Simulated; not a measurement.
CH₉B₂N

The calculation's input:

```
crystal:
  periodic: [false, false, false]
  atoms:
    - {symbol: C, position_ang: [-1.257110, -2.059889, -1.004585]}
    - {symbol: B, position_ang: [-1.396935, -0.025882, 1.260434]}
    - {symbol: B, position_ang: [-0.849926, -1.690008, 0.486486]}
    - {symbol: "N", position_ang: [-2.032742, -1.429214, 1.459689]}
    - {symbol: H, position_ang: [-0.831804, 0.405527, 2.237865]}
    - {symbol: H, position_ang: [-2.061819, 0.715206, 0.573942]}
    - {symbol: H, position_ang: [-0.393710, -0.397925, 0.464737]}
    - {symbol: H, position_ang: [-2.964057, -1.555606, 1.075959]}
    - {symbol: H, position_ang: [-1.959652, -1.830436, 2.387901]}
    - {symbol: H, position_ang: [0.075435, -2.255190, 1.028957]}
    - {symbol: H, position_ang: [-0.407937, -1.950796, -1.696692]}
    - {symbol: H, position_ang: [-2.079813, -1.436423, -1.393003]}
    - {symbol: H, position_ang: [-1.578736, -3.113590, -1.062479]}
basis:
  gaussian: {orbitals: def2-TZVPD}
hamiltonian: {xc: {name: PBE0}}
output: {forces: true, orbitals: {seedname: orbitals}}
```

Command:

```sh
dft run input.yaml --threads 2 --pin off --max-ram 4350MiB --events-out events.jsonl --progress --plain --runs-dir runs
```

Geometry: PBE0-D3(BJ)/def2-SVP.

All numbers below come from an electronic-structure code, isolated molecule in a Gaussian basis; Kohn-Sham density functional theory, functional PBE0.

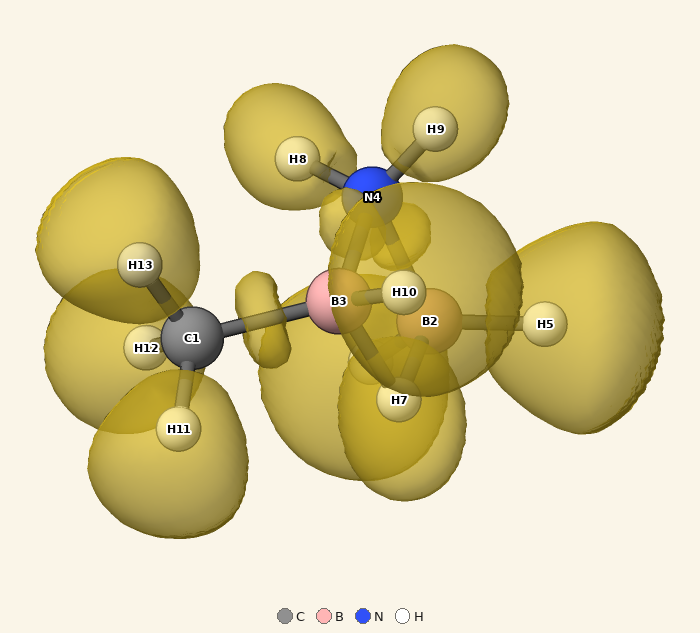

Figure 1. Isosurface of the electron localisation function at 0.85 (yellow), seen at a tilt. Core shells and regions of very low density are left out.

Where are the electrons localised?

Answer. The surface consists of one region between bonded B–C atoms (shared pairs), two regions between bonded B–N atoms (shared pairs) and nine regions around hydrogen nuclei. Along the contacts the grid gives the following. B–N (1.55 Å): the ELF peaks at about 0.95 between the atoms: a shared but strongly polarised pair. C–B (1.59 Å): the ELF peaks at about 0.95 between the atoms: a covalent bond.

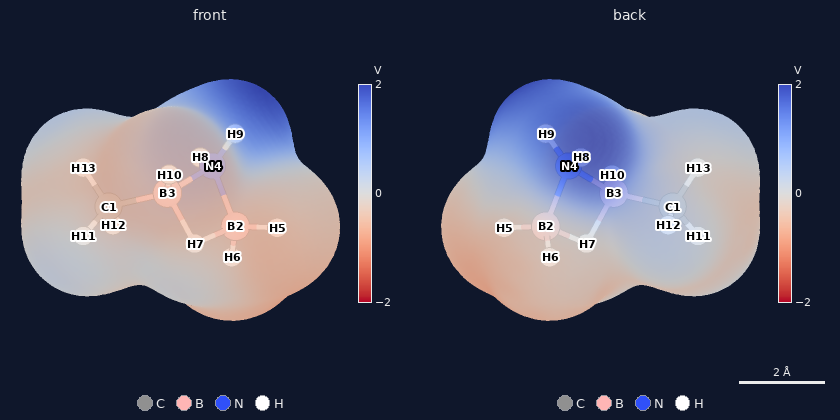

Figure 2. The electrostatic potential painted on the density surface at 0.001 e/bohr³, seen from the front and from behind; the colour scale runs from red (negative) to blue (positive).

Where is the surface potential most negative and most positive?

Answer. The most negative region (about −0.8 V) lies over H6, the most positive (about +1.9 V) over H8 and H9.

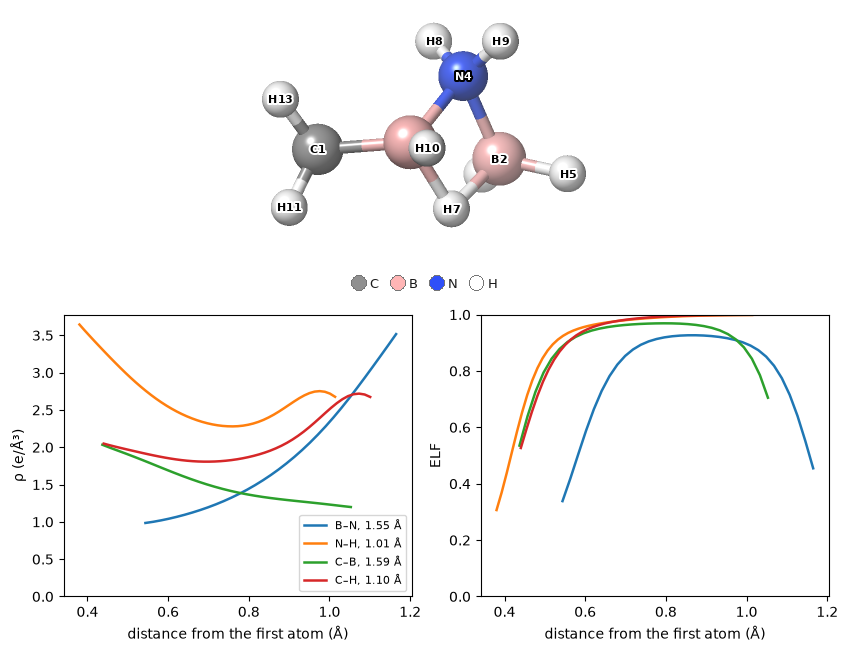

Figure 3. Total electron density and ELF along straight lines between neighbouring atoms. The curves leave out the atomic cores. The structure is drawn too.

What can be read from the curves?

Answer. B–N (1.55 Å): the density is about 1.4 e/Å³ at the midpoint; the ELF peaks at about 0.95 between the atoms: a shared but strongly polarised pair.
N–H (1.01 Å): ρ is about 2.9 e/Å³ halfway; the ELF climbs to about 1 towards the hydrogen, as it does in any bond to H (a covalent bond by its length).
C–B (1.59 Å): the density is about 1.4 e/Å³ at the midpoint; the ELF peaks at about 0.95 between the atoms (a covalent bond).
C–H (1.10 Å): the density is about 1.9 e/Å³ at the midpoint; the ELF climbs to about 1 towards the hydrogen (an ordinary covalent bond to hydrogen).

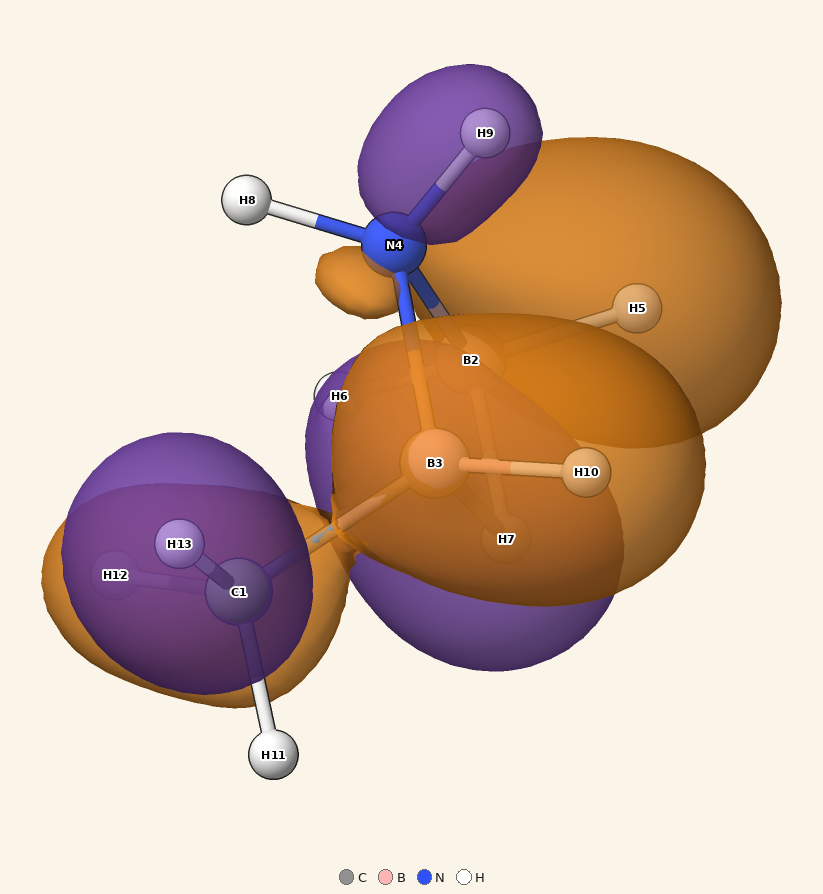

Figure 4. The HOMO−1 at ±0.1 Å⁻³ᐟ² (orange and purple are the two phases), seen at an oblique angle.

What is the character of this orbital?

Answer. By Hirshfeld shares it lies mainly on B2 (about 20 %), H5 (about 20 %), B3 (about 15 %), H7 (about 10 %), C1 (about 10 %) and H10 (about 10 %). Its energy is −9.06 eV.

Run time: the run behind this (13 atoms in its input) took 23 s (wall time) on 2 threads of AMD EPYC (Zen 3). The host was shared, and the program was a development build.
